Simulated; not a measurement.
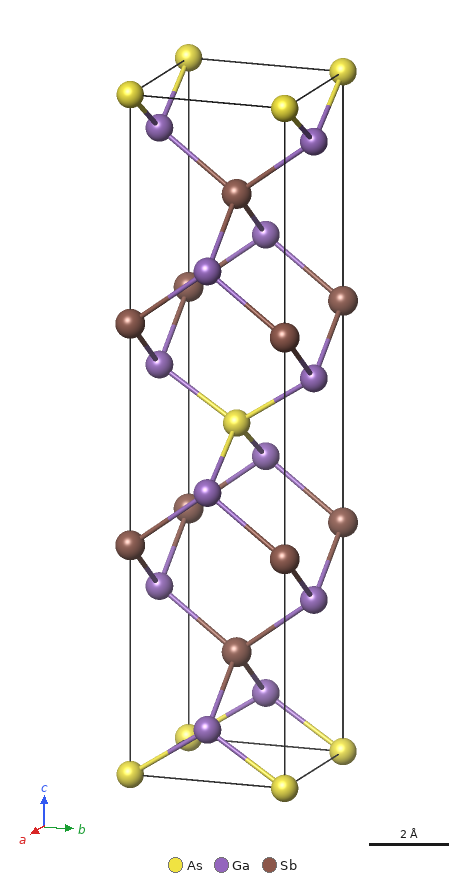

The figure gives a ball-and-stick picture of the atoms, viewed slightly off an axis. The parallelepiped is the conventional unit cell.

Ga3Sb2As, space group I-4m2 (No. 119), a = 4.23 Å, b = 4.23 Å, c = 17.94 Å, α = 90.00°, β = 90.00°, γ = 90.00°.

Level of theory and settings: difference of finished runs, DFT, HSE06, plane waves, PAW, plane waves up to 420 eV.

> What is the electronic character?

A semiconductor at this level, with a gap of 0.64 eV.

The structure comes from a structure type filled with these elements by a generator (whether the compound takes this form wasn't checked). Earlier steps of the study, as a rule a relaxation of our own, may have changed the cell and positions, so they can lie some per cent off the listed ones. An electronic-structure calculation with the program was run on it.
